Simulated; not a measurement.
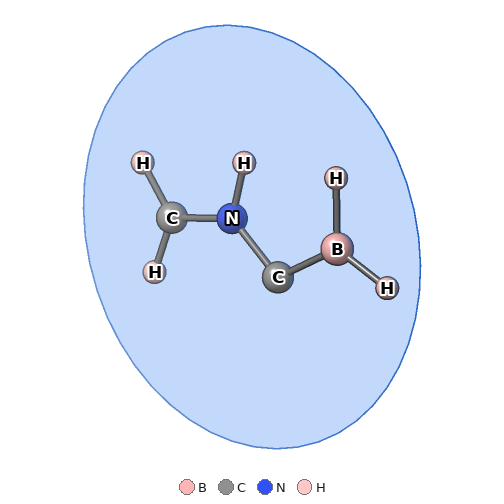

All proper rotation axes (lines) and mirror planes (discs) of the structure are drawn in. Depth is shown by fading: the farther an atom, the more it takes the colour of the background. The species has charge −1 and is a spin singlet. Computed geometry: PBE-D4/def2-SVPD optimisation. No frequency run is at hand to confirm it as a minimum.

Q: Name the symmetry elements and the point group.

A: It has 1 mirror plane. Point group Cs. The group has 2 operations. The geometry is achiral, and symmetry allows a dipole moment.

Time and hardware: the run behind this (9 atoms in its input) needed 19 s on 2 threads of Arm Neoverse V1. The host was shared, and the program was a development build.
